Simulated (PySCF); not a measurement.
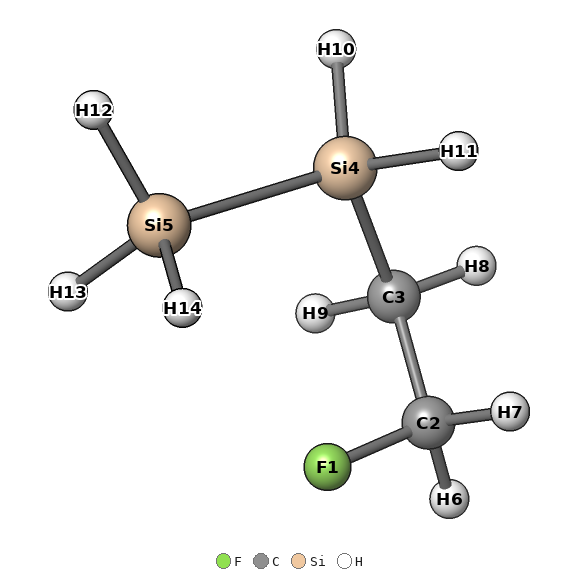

The geometry was computed by an optimisation with GFN2-xTB. No frequency run is at hand to confirm it as a minimum. Method: delta-SCF UKS SCAN, pcX-2 on the ionised atom, pcseg-1 elsewhere, spin-free X2C (PySCF 2.14.0).

Give the core-electron binding energies (to vacuum; p and d levels without spin–orbit splitting) of F1 1s, C2 1s, C3 1s, Si4 1s, Si4 2p, Si5 1s, Si5 2p.

| atom | level | binding energy (eV) |
| --- | --- | --- |
| F1 | 1s | 692.3 |
| C2 | 1s | 293.1 |
| C3 | 1s | 290.4 |
| Si4 | 1s | 1846.0 |
| Si4 | 2p | 106.5 |
| Si5 | 1s | 1846.0 |
| Si5 | 2p | 106.5 |

The geometry is semi-empirical. Around Si such bond lengths and angles can be off by a tenth of an ångström or more and by several degrees, and values that hang on the shape move with them.

Time and hardware: the PySCF run behind this (14 atoms in its input) needed 59 s of wall time on one thread of Arm Neoverse V1, with a peak memory of 0.48 GiB. The host was shared with other jobs.
